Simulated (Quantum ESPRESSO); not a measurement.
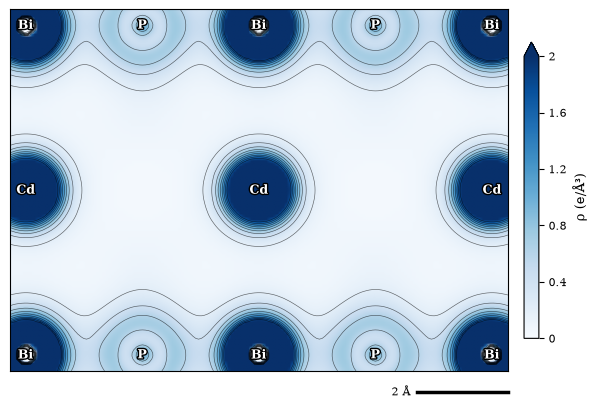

Figure 1: CdBi$_{3}$P. Valence charge density (pseudo) on the (11̄0) plane of the conventional cell.

Space group Pm-3m; a generated structure, not necessarily the stable one; computed pressure about 10 GPa in this cell.

Computed with Kohn-Sham DFT of a periodic cell, PBE, SSSP 1.3 efficiency PBE in Quantum ESPRESSO.

In a pseudopotential calculation such maps are meaningful between the atoms, not at the nuclei.

Input

```
&CONTROL
  calculation = 'scf'
  prefix = 'pwscf'
  outdir = './tmp'
  pseudo_dir = './pseudo'
  tprnfor = .true.
  tstress = .true.
  disk_io = 'low'
/
&SYSTEM
  ibrav = 0
  nat = 5
  ntyp = 3
  ecutwfc = 60
  ecutrho = 480
  nbnd = 42
  occupations = 'smearing'
  smearing = 'fd'
  degauss = 0.00367493
/
&ELECTRONS
  conv_thr = 1d-09
  electron_maxstep = 120
  mixing_beta = 0.5
/
ATOMIC_SPECIES
Cd   112.4140 Cd.pbe-dn-rrkjus_psl.0.3.1.UPF
Bi   208.9804 Bi_pbe_v1.uspp.F.UPF
P     30.9738 P.pbe-n-rrkjus_psl.1.0.0.UPF
CELL_PARAMETERS angstrom
   5.1460612400    0.0000000000    0.0000000000
   0.0000000000    5.1460612400    0.0000000000
   0.0000000000    0.0000000000    5.1460612400
ATOMIC_POSITIONS crystal
Cd     0.0000000000    0.0000000000    0.0000000000
Bi     0.0000000000    0.5000000000    0.5000000000
Bi     0.5000000000    0.0000000000    0.5000000000
Bi     0.5000000000    0.5000000000    0.0000000000
P      0.5000000000    0.5000000000    0.5000000000
K_POINTS automatic
5 5 5 0 0 0
```

Launched as:

```sh
OMP_NUM_THREADS=1 pw.x -in pw.in > pw.out
OMP_NUM_THREADS=1 pp.x -in pp_density.in > pp_density.out
OMP_NUM_THREADS=1 pp.x -in pp_potential.in > pp_potential.out
```

Below, planes, directions and counts refer to the conventional cell (a = 5.15 Å, b = 5.15 Å, c = 5.15 Å, α = 90.00°, β = 90.00°, γ = 90.00°).

**What do the fields say about this system?**

- Atoms in the plane: Cd, Bi and P.
- Bi–P (2.57 Å): the density is about 0.47 e/Å³ at the midpoint.
- Cd–Bi (3.64 Å): ρ at the midpoint is about 0.09 e/Å³.
- Between the atoms the lowest density in this plane is 0.03 e/Å³.

Cost: the PBE single point behind this (5 atoms in its input) needed 2.2 min on one thread of Intel Xeon Platinum 8488C (Sapphire Rapids). The host was shared, so the time is rough. The version of Quantum ESPRESSO was 7.5.
